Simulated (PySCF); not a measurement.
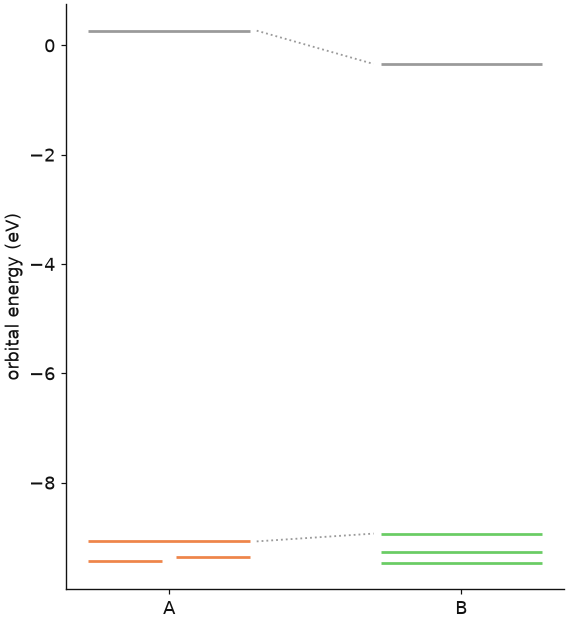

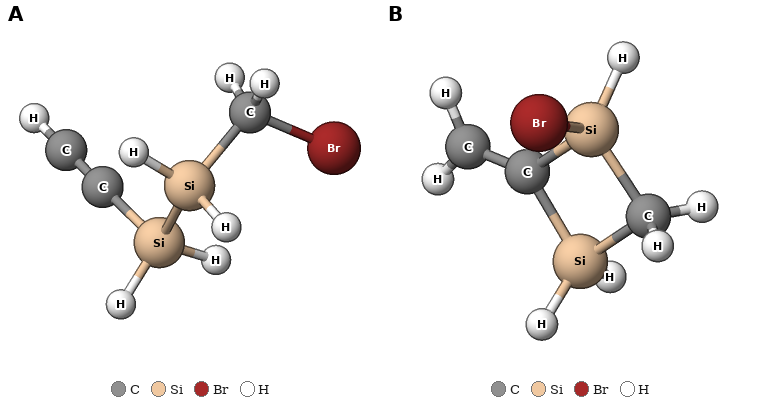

Related molecules: A is C₃H₇BrSi₂, SMILES C#C[SiH2][SiH2]CBr; B is C₃H₇BrSi₂, SMILES C=C1[SiH2]C[Si@@H]1Br. Frontier orbital energies, CAM-B3LYP/def2-SVPD with PySCF, at a GFN2-xTB geometry (no frequency check); drawn are at most three filled levels and, in grey, the LUMO with any level within 0.03 eV of it; dotted lines join the HOMOs and the LUMOs.

Question: What does the change do to the frontier levels?

Answer: From A to B the HOMO rises by 0.14 eV and the LUMO falls by 0.61 eV, so the separation goes from 9.34 to 8.59 eV.

Limits of at least one run: empty levels above zero depend strongly on the basis; one conformer of a flexible molecule; spin-orbit coupling is left out, and with Br it can shift these levels and split any degenerate set; the tight-binding geometry is rougher than a DFT one and adds to the error.

Timing: of two timed runs behind this (TDDFT CAM-B3LYP/def2-SVPD; inputs of 13 atoms), the shorter took 51 s of wall time and the longer 55 s, on one thread of Arm Neoverse V2. The hosts were shared, so the times are rough.
